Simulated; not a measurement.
**SnH4Cl: molecular dynamics (part 1 of 3)**

SnH4Cl, multiplicity 2, computed with UKS PBE0/def2-SVP.

It belongs to a series of runs on one base structure; here: dynamics from the highest image of the converged band. Figures and captions count atoms from 1; the log counts them from 0 in places.

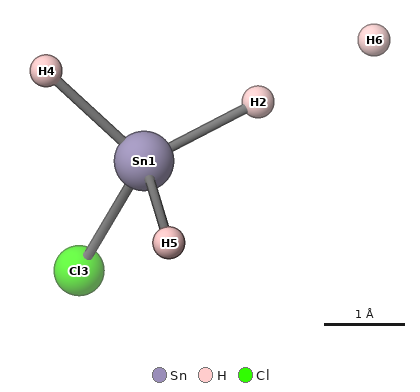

Figure 1. The starting structure (ball-and-stick view, seen at an oblique angle; atoms are numbered from 1 in the order of the input). Sticks mark near contacts. Bond lengths as drawn: Cl–Sn 2.36 Å and H–Sn 1.71 to 1.73 Å.

The input:
```yaml
crystal:
  periodic: [false, false, false]
  atoms:
    - { symbol: Sn, position_ang: [-0.053682, 0.0, -0.036864] }
    - { symbol: H, position_ang: [0.01375, 0.0, 1.689709] }
    - { symbol: Cl, position_ang: [2.181215, 0.0, -0.79107] }
    - { symbol: H, position_ang: [-0.768206, 1.421198, -0.661308] }
    - { symbol: H, position_ang: [-0.768206, -1.421198, -0.661308] }
    - { symbol: H, position_ang: [0.028727, 0.0, 3.439542] }
magnetization:
  spin_polarized: true
  initial_magnetization: 1
basis:
  gaussian: { orbitals: def2-SVP }
hamiltonian:
  xc: pbe0
md:
  timestep: 0.5
  n_steps: 200
  ensemble: nve
  temperature: 300.0
  initial_velocities: maxwell_boltzmann
  seed: 7742
```

Machine: 1 thread of Arm Neoverse V1, 24 GiB of memory available, shared host.

Launched with:
```bash
dft run input.yaml --threads 1 --pin off --max-ram 2048MiB --backend cpu --events-out ev --progress --plain --runs-dir out
```

Output:
```
Engine: dft, aarch64-unknown-linux-gnu
Functional definition: PBE0
  parameter a = 0.25
  parameter kappa = 0.804
  parameter beta = 0.06672455060314922
  exchange = (1 - a)*pbe_x(kappa = kappa, mu = beta*pi^2/3) + a*exact_x
  correlation = pbe_c(beta = beta)
757 factors; integrals over basis functions are off by at most 2.9e-4 eV
mean field evaluation 1: about -18408.2195 eV, gradient 9.5e0 eV
mean field evaluation 2: about -18408.3909 eV, gradient 9.6e0 eV
mean field evaluation 4: about -18408.8998 eV, gradient 3.7e-1 eV
mean field evaluation 8: about -18408.9182 eV, gradient 9.1e-3 eV
mean field evaluation 16: about -18408.9182 eV, gradient 1.5e-5 eV
mean field -18408.91822323 eV, -676.5152666907 hartree, gradient 1.5e-5 eV, S^2 0.752235; 0 other end points of the search recorded, 0 dependent functions left out
the calculation of the forces begins
reference -18408.91825478 eV, -676.5152678503 hartree; 22, 21 occupied and 42, 43 virtual orbitals, 757 factors
md step     0: t =     0.00 fs  T =   300.0 K  F+E_penalty+E_count = -18408.91822323 eV  E_kin = 0.155112 eV  conserved = -18408.76311123 eV  (29 SCF iters)
these checks for a lower state are left out or cut short: starts, cluster_reference, orbital_swaps, neighbouring_geometries, increment
757 factors; integrals over basis functions are off by at most 2.9e-4 eV
mean field -18408.91695536 eV, -676.5152200973 hartree, gradient 6.7e-6 eV, S^2 0.752141; 0 other end points of the search recorded, 0 dependent functions left out
the calculation of the forces begins
reference -18408.91698690 eV, -676.5152212564 hartree; 22, 21 occupied and 42, 43 virtual orbitals, 757 factors
md step     1: t =     0.50 fs  T =   297.6 K  F+E_penalty+E_count = -18408.91695536 eV  E_kin = 0.153851 eV  conserved = -18408.76310421 eV  (26 SCF iters)
[... from here on the SCF iterations and repeated set-up lines of each step are left out, up to the last step ...]
md step     2: t =     1.00 fs  T =   290.5 K  F+E_penalty+E_count = -18408.91329845 eV  E_kin = 0.150218 eV  conserved = -18408.76308062 eV  (25 SCF iters)
md step     3: t =     1.50 fs  T =   279.6 K  F+E_penalty+E_count = -18408.90763173 eV  E_kin = 0.144589 eV  conserved = -18408.76304240 eV  (25 SCF iters)
md step     4: t =     2.00 fs  T =   266.1 K  F+E_penalty+E_count = -18408.90056289 eV  E_kin = 0.137569 eV  conserved = -18408.76299401 eV  (25 SCF iters)
md step     5: t =     2.50 fs  T =   251.3 K  F+E_penalty+E_count = -18408.89285696 eV  E_kin = 0.129915 eV  conserved = -18408.76294199 eV  (25 SCF iters)
md step     6: t =     3.00 fs  T =   236.8 K  F+E_penalty+E_count = -18408.88533286 eV  E_kin = 0.122439 eV  conserved = -18408.76289420 eV  (24 SCF iters)
md step     7: t =     3.50 fs  T =   224.1 K  F+E_penalty+E_count = -18408.87874219 eV  E_kin = 0.115884 eV  conserved = -18408.76285799 eV  (24 SCF iters)
md step     8: t =     4.00 fs  T =   214.3 K  F+E_penalty+E_count = -18408.87365306 eV  E_kin = 0.110814 eV  conserved = -18408.76283919 eV  (24 SCF iters)
md step     9: t =     4.50 fs  T =   208.0 K  F+E_penalty+E_count = -18408.87036094 eV  E_kin = 0.107520 eV  conserved = -18408.76284051 eV  (24 SCF iters)
md step    10: t =     5.00 fs  T =   205.0 K  F+E_penalty+E_count = -18408.86884679 eV  E_kin = 0.105986 eV  conserved = -18408.76286114 eV  (25 SCF iters)
md step    11: t =     5.50 fs  T =   204.8 K  F+E_penalty+E_count = -18408.86879039 eV  E_kin = 0.105894 eV  conserved = -18408.76289641 eV  (25 SCF iters)
md step    12: t =     6.00 fs  T =   206.4 K  F+E_penalty+E_count = -18408.86963784 eV  E_kin = 0.106698 eV  conserved = -18408.76293989 eV  (26 SCF iters)
md step    13: t =     6.50 fs  T =   208.3 K  F+E_penalty+E_count = -18408.87070419 eV  E_kin = 0.107720 eV  conserved = -18408.76298390 eV  (25 SCF iters)
md step    14: t =     7.00 fs  T =   209.4 K  F+E_penalty+E_count = -18408.87129229 eV  E_kin = 0.108271 eV  conserved = -18408.76302126 eV  (26 SCF iters)
md step    15: t =     7.50 fs  T =   208.4 K  F+E_penalty+E_count = -18408.87080351 eV  E_kin = 0.107757 eV  conserved = -18408.76304670 eV  (26 SCF iters)
md step    16: t =     8.00 fs  T =   204.6 K  F+E_penalty+E_count = -18408.86882144 eV  E_kin = 0.105764 eV  conserved = -18408.76305732 eV  (26 SCF iters)
md step    17: t =     8.50 fs  T =   197.5 K  F+E_penalty+E_count = -18408.86515910 eV  E_kin = 0.102106 eV  conserved = -18408.76305272 eV  (26 SCF iters)
md step    18: t =     9.00 fs  T =   187.3 K  F+E_penalty+E_count = -18408.85986737 eV  E_kin = 0.096833 eV  conserved = -18408.76303460 eV  (26 SCF iters)
md step    19: t =     9.50 fs  T =   174.5 K  F+E_penalty+E_count = -18408.85321032 eV  E_kin = 0.090204 eV  conserved = -18408.76300613 eV  (26 SCF iters)
md step    20: t =    10.00 fs  T =   159.8 K  F+E_penalty+E_count = -18408.84561665 eV  E_kin = 0.082645 eV  conserved = -18408.76297137 eV  (26 SCF iters)
md step    21: t =    10.50 fs  T =   144.4 K  F+E_penalty+E_count = -18408.83761775 eV  E_kin = 0.074683 eV  conserved = -18408.76293442 eV  (26 SCF iters)
md step    22: t =    11.00 fs  T =   129.4 K  F+E_penalty+E_count = -18408.82978289 eV  E_kin = 0.066884 eV  conserved = -18408.76289913 eV  (28 SCF iters)
md step    23: t =    11.50 fs  T =   115.6 K  F+E_penalty+E_count = -18408.82265858 eV  E_kin = 0.059790 eV  conserved = -18408.76286866 eV  (26 SCF iters)
md step    24: t =    12.00 fs  T =   104.2 K  F+E_penalty+E_count = -18408.81671782 eV  E_kin = 0.053872 eV  conserved = -18408.76284538 eV  (26 SCF iters)
md step    25: t =    12.50 fs  T =    95.7 K  F+E_penalty+E_count = -18408.81232194 eV  E_kin = 0.049491 eV  conserved = -18408.76283077 eV  (26 SCF iters)
md step    26: t =    13.00 fs  T =    90.7 K  F+E_penalty+E_count = -18408.80969657 eV  E_kin = 0.046871 eV  conserved = -18408.76282569 eV  (26 SCF iters)
md step    27: t =    13.50 fs  T =    89.1 K  F+E_penalty+E_count = -18408.80892037 eV  E_kin = 0.046091 eV  conserved = -18408.76282947 eV  (26 SCF iters)
md step    28: t =    14.00 fs  T =    91.1 K  F+E_penalty+E_count = -18408.80992933 eV  E_kin = 0.047088 eV  conserved = -18408.76284138 eV  (26 SCF iters)
md step    29: t =    14.50 fs  T =    96.1 K  F+E_penalty+E_count = -18408.81253135 eV  E_kin = 0.049672 eV  conserved = -18408.76285978 eV  (26 SCF iters)
md step    30: t =    15.00 fs  T =   103.6 K  F+E_penalty+E_count = -18408.81643315 eV  E_kin = 0.053551 eV  conserved = -18408.76288252 eV  (25 SCF iters)
md step    31: t =    15.50 fs  T =   112.9 K  F+E_penalty+E_count = -18408.82127640 eV  E_kin = 0.058370 eV  conserved = -18408.76290660 eV  (26 SCF iters)
md step    32: t =    16.00 fs  T =   123.3 K  F+E_penalty+E_count = -18408.82668275 eV  E_kin = 0.063754 eV  conserved = -18408.76292907 eV  (26 SCF iters)
md step    33: t =    16.50 fs  T =   134.1 K  F+E_penalty+E_count = -18408.83230233 eV  E_kin = 0.069356 eV  conserved = -18408.76294679 eV  (26 SCF iters)
md step    34: t =    17.00 fs  T =   144.9 K  F+E_penalty+E_count = -18408.83786352 eV  E_kin = 0.074907 eV  conserved = -18408.76295690 eV  (26 SCF iters)
md step    35: t =    17.50 fs  T =   155.2 K  F+E_penalty+E_count = -18408.84321776 eV  E_kin = 0.080261 eV  conserved = -18408.76295718 eV  (26 SCF iters)
md step    36: t =    18.00 fs  T =   165.2 K  F+E_penalty+E_count = -18408.84837349 eV  E_kin = 0.085427 eV  conserved = -18408.76294647 eV  (26 SCF iters)
md step    37: t =    18.50 fs  T =   175.2 K  F+E_penalty+E_count = -18408.85351330 eV  E_kin = 0.090588 eV  conserved = -18408.76292498 eV  (26 SCF iters)
md step    38: t =    19.00 fs  T =   185.9 K  F+E_penalty+E_count = -18408.85898962 eV  E_kin = 0.096096 eV  conserved = -18408.76289405 eV  (26 SCF iters)
md step    39: t =    19.50 fs  T =   198.1 K  F+E_penalty+E_count = -18408.86530008 eV  E_kin = 0.102443 eV  conserved = -18408.76285696 eV  (25 SCF iters)
md step    40: t =    20.00 fs  T =   213.2 K  F+E_penalty+E_count = -18408.87304269 eV  E_kin = 0.110226 eV  conserved = -18408.76281656 eV  (25 SCF iters)
md step    41: t =    20.50 fs  T =   232.3 K  F+E_penalty+E_count = -18408.88286678 eV  E_kin = 0.120091 eV  conserved = -18408.76277572 eV  (25 SCF iters)
md step    42: t =    21.00 fs  T =   256.6 K  F+E_penalty+E_count = -18408.89543014 eV  E_kin = 0.132695 eV  conserved = -18408.76273553 eV  (25 SCF iters)
md step    43: t =    21.50 fs  T =   287.6 K  F+E_penalty+E_count = -18408.91138319 eV  E_kin = 0.148689 eV  conserved = -18408.76269446 eV  (26 SCF iters)
md step    44: t =    22.00 fs  T =   326.4 K  F+E_penalty+E_count = -18408.93139668 eV  E_kin = 0.168750 eV  conserved = -18408.76264701 eV  (28 SCF iters)
md step    45: t =    22.50 fs  T =   374.6 K  F+E_penalty+E_count = -18408.95624869 eV  E_kin = 0.193666 eV  conserved = -18408.76258315 eV  (26 SCF iters)
md step    46: t =    23.00 fs  T =   434.2 K  F+E_penalty+E_count = -18408.98697997 eV  E_kin = 0.224491 eV  conserved = -18408.76248928 eV  (31 SCF iters)
md step    47: t =    23.50 fs  T =   508.2 K  F+E_penalty+E_count = -18409.02511370 eV  E_kin = 0.262764 eV  conserved = -18408.76234969 eV  (30 SCF iters)
md step    48: t =    24.00 fs  T =   601.0 K  F+E_penalty+E_count = -18409.07291425 eV  E_kin = 0.310761 eV  conserved = -18408.76215325 eV  (30 SCF iters)
md step    49: t =    24.50 fs  T =   718.8 K  F+E_penalty+E_count = -18409.13358743 eV  E_kin = 0.371673 eV  conserved = -18408.76191413 eV  (30 SCF iters)
md step    50: t =    25.00 fs  T =   869.2 K  F+E_penalty+E_count = -18409.21112204 eV  E_kin = 0.449394 eV  conserved = -18408.76172793 eV  (29 SCF iters)
md step    51: t =    25.50 fs  T =  1058.1 K  F+E_penalty+E_count = -18409.30896531 eV  E_kin = 0.547067 eV  conserved = -18408.76189812 eV  (30 SCF iters)
md step    52: t =    26.00 fs  T =  1281.5 K  F+E_penalty+E_count = -18409.42574539 eV  E_kin = 0.662592 eV  conserved = -18408.76315371 eV  (30 SCF iters)
md step    53: t =    26.50 fs  T =  1505.6 K  F+E_penalty+E_count = -18409.54522024 eV  E_kin = 0.778455 eV  conserved = -18408.76676562 eV  (28 SCF iters)
md step    54: t =    27.00 fs  T =  1636.9 K  F+E_penalty+E_count = -18409.62000038 eV  E_kin = 0.846320 eV  conserved = -18408.77368042 eV  (28 SCF iters)
md step    55: t =    27.50 fs  T =  1517.2 K  F+E_penalty+E_count = -18409.56502580 eV  E_kin = 0.784461 eV  conserved = -18408.78056516 eV  (29 SCF iters)
md step    56: t =    28.00 fs  T =  1056.1 K  F+E_penalty+E_count = -18409.32007427 eV  E_kin = 0.546047 eV  conserved = -18408.77402718 eV  (28 SCF iters)
md step    57: t =    28.50 fs  T =   544.2 K  F+E_penalty+E_count = -18409.03102179 eV  E_kin = 0.281359 eV  conserved = -18408.74966281 eV  (28 SCF iters)
md step    58: t =    29.00 fs  T =   555.2 K  F+E_penalty+E_count = -18409.03698848 eV  E_kin = 0.287075 eV  conserved = -18408.74991334 eV  (29 SCF iters)
md step    59: t =    29.50 fs  T =  1082.0 K  F+E_penalty+E_count = -18409.33412316 eV  E_kin = 0.559451 eV  conserved = -18408.77467256 eV  (28 SCF iters)
md step    60: t =    30.00 fs  T =  1539.4 K  F+E_penalty+E_count = -18409.57744311 eV  E_kin = 0.795947 eV  conserved = -18408.78149574 eV  (28 SCF iters)
md step    61: t =    30.50 fs  T =  1631.6 K  F+E_penalty+E_count = -18409.61833833 eV  E_kin = 0.843616 eV  conserved = -18408.77472184 eV  (29 SCF iters)
md step    62: t =    31.00 fs  T =  1451.3 K  F+E_penalty+E_count = -18409.51806334 eV  E_kin = 0.750403 eV  conserved = -18408.76765997 eV  (28 SCF iters)
md step    63: t =    31.50 fs  T =  1165.9 K  F+E_penalty+E_count = -18409.36656762 eV  E_kin = 0.602839 eV  conserved = -18408.76372889 eV  (28 SCF iters)
md step    64: t =    32.00 fs  T =   881.8 K  F+E_penalty+E_count = -18409.21806290 eV  E_kin = 0.455932 eV  conserved = -18408.76213121 eV  (27 SCF iters)
md step    65: t =    32.50 fs  T =   645.2 K  F+E_penalty+E_count = -18409.09526998 eV  E_kin = 0.333592 eV  conserved = -18408.76167760 eV  (29 SCF iters)
md step    66: t =    33.00 fs  T =   470.1 K  F+E_penalty+E_count = -18409.00467525 eV  E_kin = 0.243039 eV  conserved = -18408.76163627 eV  (29 SCF iters)
md step    67: t =    33.50 fs  T =   358.1 K  F+E_penalty+E_count = -18408.94681200 eV  E_kin = 0.185150 eV  conserved = -18408.76166153 eV  (30 SCF iters)
md step    68: t =    34.00 fs  T =   308.9 K  F+E_penalty+E_count = -18408.92131537 eV  E_kin = 0.159708 eV  conserved = -18408.76160732 eV  (30 SCF iters)
md step    69: t =    34.50 fs  T =   324.3 K  F+E_penalty+E_count = -18408.92909842 eV  E_kin = 0.167682 eV  conserved = -18408.76141610 eV  (30 SCF iters)
md step    70: t =    35.00 fs  T =   410.3 K  F+E_penalty+E_count = -18408.97321707 eV  E_kin = 0.212131 eV  conserved = -18408.76108614 eV  (29 SCF iters)
md step    71: t =    35.50 fs  T =   576.7 K  F+E_penalty+E_count = -18409.05888552 eV  E_kin = 0.298168 eV  conserved = -18408.76071710 eV  (28 SCF iters)
md step    72: t =    36.00 fs  T =   834.2 K  F+E_penalty+E_count = -18409.19196403 eV  E_kin = 0.431306 eV  conserved = -18408.76065806 eV  (30 SCF iters)
md step    73: t =    36.50 fs  T =  1183.7 K  F+E_penalty+E_count = -18409.37378621 eV  E_kin = 0.612008 eV  conserved = -18408.76177832 eV  (29 SCF iters)
md step    74: t =    37.00 fs  T =  1591.4 K  F+E_penalty+E_count = -18409.58860163 eV  E_kin = 0.822842 eV  conserved = -18408.76575992 eV  (28 SCF iters)
md step    75: t =    37.50 fs  T =  1945.1 K  F+E_penalty+E_count = -18409.78046432 eV  E_kin = 1.005677 eV  conserved = -18408.77478742 eV  (28 SCF iters)
md step    76: t =    38.00 fs  T =  2012.6 K  F+E_penalty+E_count = -18409.82863278 eV  E_kin = 1.040617 eV  conserved = -18408.78801615 eV  (28 SCF iters)
md step    77: t =    38.50 fs  T =  1538.5 K  F+E_penalty+E_count = -18409.58497271 eV  E_kin = 0.795448 eV  conserved = -18408.78952517 eV  (27 SCF iters)
md step    78: t =    39.00 fs  T =   728.2 K  F+E_penalty+E_count = -18409.12961924 eV  E_kin = 0.376516 eV  conserved = -18408.75310348 eV  (28 SCF iters)
md step    79: t =    39.50 fs  T =   534.5 K  F+E_penalty+E_count = -18409.01383859 eV  E_kin = 0.276347 eV  conserved = -18408.73749124 eV  (28 SCF iters)
md step    80: t =    40.00 fs  T =  1262.7 K  F+E_penalty+E_count = -18409.43215954 eV  E_kin = 0.652845 eV  conserved = -18408.77931476 eV  (27 SCF iters)
md step    81: t =    40.50 fs  T =  1987.1 K  F+E_penalty+E_count = -18409.81932694 eV  E_kin = 1.027395 eV  conserved = -18408.79193171 eV  (28 SCF iters)
md step    82: t =    41.00 fs  T =  2153.6 K  F+E_penalty+E_count = -18409.89389298 eV  E_kin = 1.113520 eV  conserved = -18408.78037280 eV  (27 SCF iters)
md step    83: t =    41.50 fs  T =  1909.4 K  F+E_penalty+E_count = -18409.75656165 eV  E_kin = 0.987246 eV  conserved = -18408.76931606 eV  (27 SCF iters)
md step    84: t =    42.00 fs  T =  1522.1 K  F+E_penalty+E_count = -18409.55054252 eV  E_kin = 0.786961 eV  conserved = -18408.76358155 eV  (28 SCF iters)
md step    85: t =    42.50 fs  T =  1152.9 K  F+E_penalty+E_count = -18409.35745713 eV  E_kin = 0.596071 eV  conserved = -18408.76138588 eV  (29 SCF iters)
md step    86: t =    43.00 fs  T =   869.1 K  F+E_penalty+E_count = -18409.21016027 eV  E_kin = 0.449375 eV  conserved = -18408.76078500 eV  (29 SCF iters)
md step    87: t =    43.50 fs  T =   691.5 K  F+E_penalty+E_count = -18409.11820747 eV  E_kin = 0.357543 eV  conserved = -18408.76066399 eV  (30 SCF iters)
md step    88: t =    44.00 fs  T =   625.3 K  F+E_penalty+E_count = -18409.08383622 eV  E_kin = 0.323310 eV  conserved = -18408.76052577 eV  (30 SCF iters)
md step    89: t =    44.50 fs  T =   675.2 K  F+E_penalty+E_count = -18409.10935427 eV  E_kin = 0.349104 eV  conserved = -18408.76025006 eV  (31 SCF iters)
md step    90: t =    45.00 fs  T =   849.0 K  F+E_penalty+E_count = -18409.19896779 eV  E_kin = 0.438946 eV  conserved = -18408.76002165 eV  (29 SCF iters)
md step    91: t =    45.50 fs  T =  1152.0 K  F+E_penalty+E_count = -18409.35603038 eV  E_kin = 0.595607 eV  conserved = -18408.76042378 eV  (29 SCF iters)
md step    92: t =    46.00 fs  T =  1570.0 K  F+E_penalty+E_count = -18409.57440864 eV  E_kin = 0.811750 eV  conserved = -18408.76265891 eV  (29 SCF iters)
md step    93: t =    46.50 fs  T =  2035.3 K  F+E_penalty+E_count = -18409.82106689 eV  E_kin = 1.052307 eV  conserved = -18408.76875948 eV  (29 SCF iters)
md step    94: t =    47.00 fs  T =  2375.2 K  F+E_penalty+E_count = -18410.00883138 eV  E_kin = 1.228096 eV  conserved = -18408.78073533 eV  (28 SCF iters)
md step    95: t =    47.50 fs  T =  2293.7 K  F+E_penalty+E_count = -18409.97999230 eV  E_kin = 1.185921 eV  conserved = -18408.79407168 eV  (28 SCF iters)
md step    96: t =    48.00 fs  T =  1599.2 K  F+E_penalty+E_count = -18409.60899218 eV  E_kin = 0.826840 eV  conserved = -18408.78215243 eV  (27 SCF iters)
md step    97: t =    48.50 fs  T =   851.2 K  F+E_penalty+E_count = -18409.17558268 eV  E_kin = 0.440108 eV  conserved = -18408.73547513 eV  (28 SCF iters)
md step    98: t =    49.00 fs  T =  1068.1 K  F+E_penalty+E_count = -18409.30408637 eV  E_kin = 0.552239 eV  conserved = -18408.75184689 eV  (29 SCF iters)
md step    99: t =    49.50 fs  T =  1938.1 K  F+E_penalty+E_count = -18409.79426576 eV  E_kin = 1.002067 eV  conserved = -18408.79219833 eV  (27 SCF iters)
md step   100: t =    50.00 fs  T =  2424.2 K  F+E_penalty+E_count = -18410.04365813 eV  E_kin = 1.253403 eV  conserved = -18408.79025493 eV  (27 SCF iters)
md step   101: t =    50.50 fs  T =  2314.8 K  F+E_penalty+E_count = -18409.97288678 eV  E_kin = 1.196867 eV  conserved = -18408.77601974 eV  (28 SCF iters)
md step   102: t =    51.00 fs  T =  1896.4 K  F+E_penalty+E_count = -18409.74688710 eV  E_kin = 0.980504 eV  conserved = -18408.76638274 eV  (27 SCF iters)
md step   103: t =    51.50 fs  T =  1427.1 K  F+E_penalty+E_count = -18409.49973826 eV  E_kin = 0.737862 eV  conserved = -18408.76187604 eV  (33 SCF iters)
md step   104: t =    52.00 fs  T =  1041.9 K  F+E_penalty+E_count = -18409.29889922 eV  E_kin = 0.538728 eV  conserved = -18408.76017117 eV  (33 SCF iters)
md step   105: t =    52.50 fs  T =   796.4 K  F+E_penalty+E_count = -18409.17139105 eV  E_kin = 0.411774 eV  conserved = -18408.75961682 eV  (35 SCF iters)
md step   106: t =    53.00 fs  T =   710.2 K  F+E_penalty+E_count = -18409.12661161 eV  E_kin = 0.367197 eV  conserved = -18408.75941438 eV  (35 SCF iters)
md step   107: t =    53.50 fs  T =   790.4 K  F+E_penalty+E_count = -18409.16801710 eV  E_kin = 0.408653 eV  conserved = -18408.75936394 eV  (35 SCF iters)
```

Timing: the PBE0/def2-SVP dynamics run behind this (6 atoms in its input) took 12 min of wall time on one thread of Arm Neoverse V1. The machine was shared, and the program was a development build.
